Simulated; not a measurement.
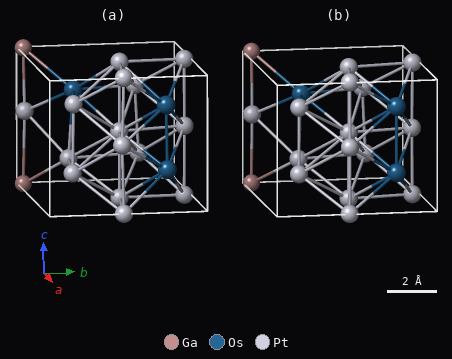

The structure of solid GaOs3Pt12 (a generated structure, set up in P1) (coarse preliminary run) before (left) and after (right) a relaxation, at one scale.

Style: ball-and-stick. Shown: the cell of the calculation, slightly off an axis.

Case: elements placed on the bcc lattice with unlike neighbours, relaxed further on a centred mesh.

The calculation used DFT PBE, scalar-relativistic, plane waves, PAW.

Input file:
```yaml
crystal:
  lattice:
    - [6.5751063885, 0.1271690501, -0.0103817814]
    - [0.1271690501, 6.575602593, -0.0107308446]
    - [-0.0103817814, -0.0107308446, 5.7135186629]
  atoms:
    - { symbol: Ga, position: [0.0349474392, 0.0355649029, 0.0009666209] }
    - { symbol: Os, position: [0.2966686522, 0.2970113881, 0.7472573296] }
    - { symbol: Os, position: [0.7902888414, 0.7907214327, 0.2638204574] }
    - { symbol: Os, position: [0.7835230172, 0.7838598246, 0.7373832401] }
    - { symbol: Pt, position: [0.4778657456, 0.9626018044, 0.9931937212] }
    - { symbol: Pt, position: [0.962228398, 0.4783047937, 0.9933415103] }
    - { symbol: Pt, position: [0.0421766715, 0.0425898079, 0.5371166804] }
    - { symbol: Pt, position: [0.2719220212, 0.2723096718, 0.2377955294] }
    - { symbol: Pt, position: [0.5390997415, 0.5395106886, 0.0041811929] }
    - { symbol: Pt, position: [0.4661750228, 0.9665386352, 0.4986201421] }
    - { symbol: Pt, position: [0.73094202, 0.2015720981, 0.2439546051] }
    - { symbol: Pt, position: [0.9661055116, 0.4665524915, 0.4986901597] }
    - { symbol: Pt, position: [0.2011027968, 0.7314302097, 0.2439780248] }
    - { symbol: Pt, position: [0.5380000414, 0.5384248689, 0.4925831143] }
    - { symbol: Pt, position: [0.7046952474, 0.213481516, 0.746054686] }
    - { symbol: Pt, position: [0.2130597349, 0.7050785434, 0.7460773455] }
  symmetry: { detect: false }
basis:
  ecutwfc: 420
kpoints:
  mp_grid: { grid: [3, 3, 4] }
hamiltonian:
  xc: pbe
scf:
  occupations: { method: gaussian, width: 0.1 }
  lower_state_search: "off"
output:
  forces: true
  stress: true
  eigenvalues: true
relax:
  adjacent_minimum: "off"
  f_tol: 0.04
  max_steps: 25
  cell: { stress_tol: 0.3 }
```

Command:
```bash
dft run input.yaml --threads 4 --pin off --max-ram 9216MiB --backend cpu --events-out ev --progress --plain --runs-dir out
```

Q: What changed between the two?

A: The atom that moves furthest relative to the cell is Pt8 (0.15 Å along [3 3 1]). Largest moves by element: Pt 0.15 Å, Ga 0.11 Å, Os 0.10 Å. The volume changes by −0.4 %, with a 6.576 → 6.671 Å (+1.4 %), b 6.577 → 6.671 Å (+1.4 %), c 5.714 → 5.536 Å (−3.1 %), α 90.2° → 90.0°, β 90.2° → 90.0°, γ 87.8° → 87.2°. Near-neighbour distances that change, for instance: Os3–Os4 3.008 → 2.748 Å, Ga1–Pt7 3.064 → 2.887 Å, Pt9–Pt14 2.923 → 2.749 Å, Os2–Pt8 2.919 → 2.760 Å. The space group stays Cm (No. 8). The energy falls by 15.6 meV per atom in 5 accepted moves (6 points after the start). The largest force component goes from 0.26 to 0.019 eV/Å. Pressure: 0.00 GPa at the start and −0.01 GPa at the end. At 1 point the geometry stayed and the basis and grid were re-selected for the new cell (energy shift of less than 0.05 meV per atom at most each time). The run took 2.7 min on 4 threads of AMD EPYC 7R43 64-Core Processor (Zen 3), on a shared host, peak memory 1.5 GiB.
